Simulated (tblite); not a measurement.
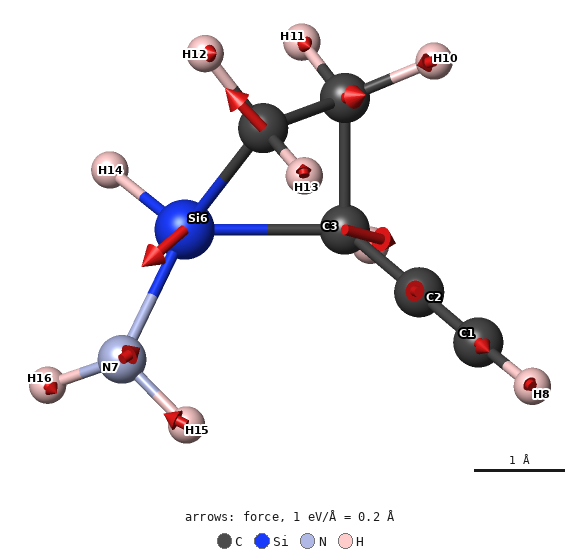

Starting geometry of C$_{5}$H$_{9}$NSi with the computed forces as red arrows. The picture is a ball-and-stick view, seen at a tilt.

Theory: tblite 0.8.0, GFN2-xTB geometry optimisation, gas phase. 

Is this structure relaxed? If not, where do the atoms go?

Answer. It isn't relaxed: the largest force vector, on a C atom, is 4.24 eV/Å. The final displacements have little in common with the starting forces (cosine between the two patterns 0.17). An H atom moves most after the best rigid fit: 1.15 Å. By element the largest moves are H 1.15 Å, C 0.60 Å, N 0.31 Å, Si 0.10 Å. Among the contacts that change: C–Si 1.827 → 1.926 Å, N–Si 1.788 → 1.716 Å, C–Si 1.870 → 1.917 Å, C–H 1.132 → 1.090 Å. Among the angles between lasting bonds that change: C–C–C 87.4° → 100.4°, C–Si–N 114.3° → 124.4°, Si–N–H 110.2° → 120.3°. Among other motions, torsion angles change about C–C by about 30°, C–C by about 30°, C–Si by about 30°. Over 91 geometry steps the energy falls by 1.189 eV. Cost: 1 s on 1 thread of Arm Neoverse N1, with other jobs on the host.
